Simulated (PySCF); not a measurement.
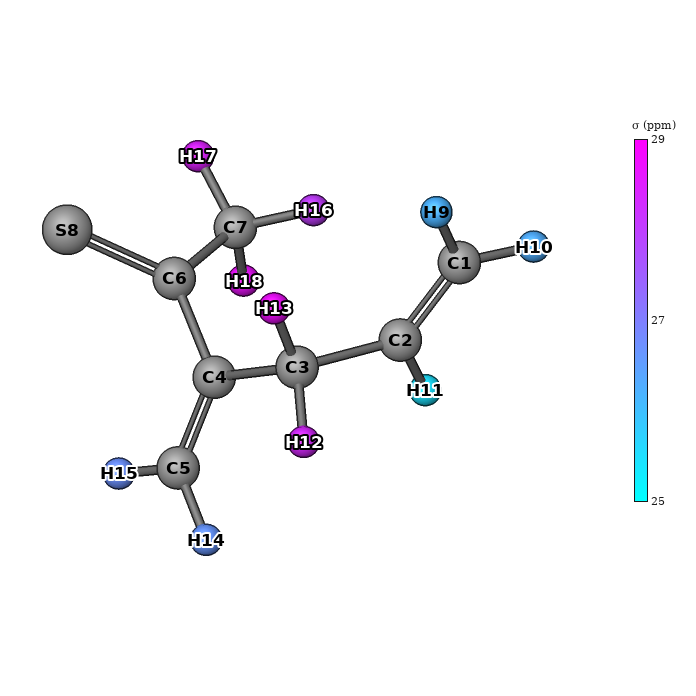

Atoms are coloured by their isotropic NMR shieldings (H only, the others grey). Geometry: an image of a reaction path computed with GFN2-xTB, not a minimum. Level of theory: GIAO PBE0/pcSseg-1 NMR shielding, non-relativistic, gas phase (PySCF 2.14.0).

Which H atom is the most shielded (lowest chemical shift)?

Answer. H13 (28.76 ppm).

Which H atom is the least shielded (highest chemical shift)?

Answer. H11 (25.46 ppm).

How wide is the range of H shifts?

Answer. 3.30 ppm.

List the isotropic NMR shieldings of the H atoms.

```
atom  σ (ppm)
  H9    26.19
 H10    26.25
 H11    25.46
 H12    28.35
 H13    28.76
 H14    26.64
 H15    26.71
 H16    28.04
 H17    28.47
 H18    28.71
```

Run time: the PBE0/pcSseg-1 NMR shielding run behind this (18 atoms in its input) took 71 s of wall time on one thread (processor not recorded).
